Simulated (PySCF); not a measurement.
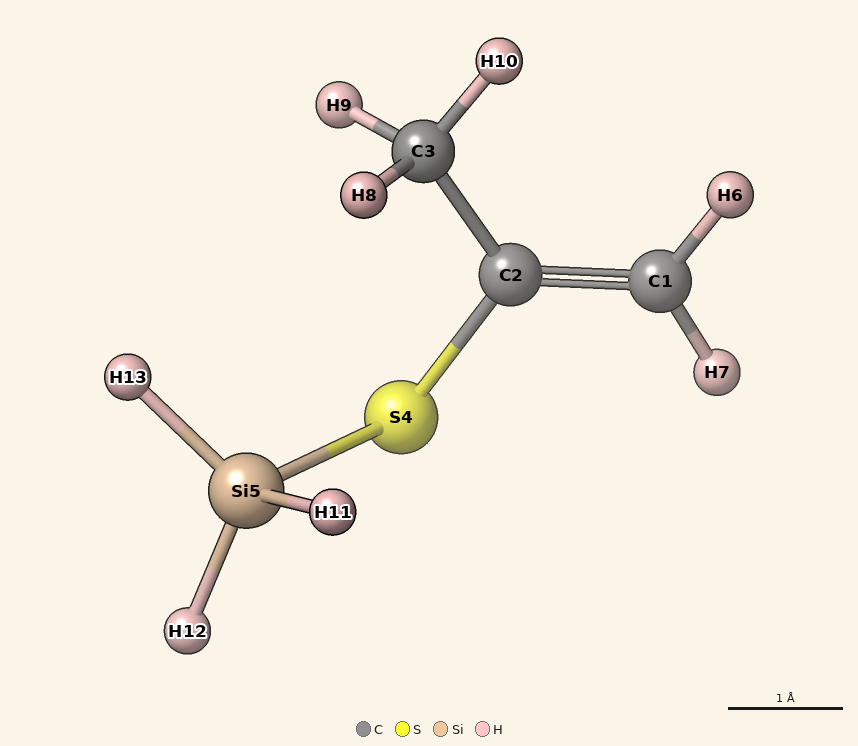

Orthographic view. Depth is shown by fading: the farther an atom, the more it takes the colour of the background. Geometry: an end point of a reaction path computed with GFN2-xTB.

Write a Z-matrix (Å, degrees) in the order of the atom numbers, with these reference atoms: 2 to 1; 3 to 2, 1; 4 to 2, 1, 3; 5 to 4, 2, 1; 6 to 1, 2, 3; 7 to 1, 6, 2; 8 to 3, 2, 1; 9 to 3, 8, 2; 10 to 3, 9, 8; 11 to 5, 4, 2; 12 to 5, 11, 8; 13 to 5, 12, 11.

```
C  
C    1   1.322
C    2   1.492   1   124.8
S    2   1.787   1   118.9   3   176.9
Si   4   2.146   2   103.2   1   130.2
H    1   1.077   2   121.4   3     0.2
H    1   1.075   6   117.1   2   179.5
H    3   1.091   2   110.6   1  -113.5
H    3   1.089   8   108.0   2   120.5
H    3   1.088   9   109.1   8  -118.1
H    5   1.458   4   107.7   2   -45.5
H    5   1.451  11   113.4   8   177.5
H    5   1.460  12   112.3  11  -126.3
```

The PBE0/pcSseg-1 NMR shielding run behind this (13 atoms in its input) took 9.4 s of wall time on one thread of Arm Neoverse V2, with a peak memory of 0.76 GiB. The host was shared, so the time is rough.
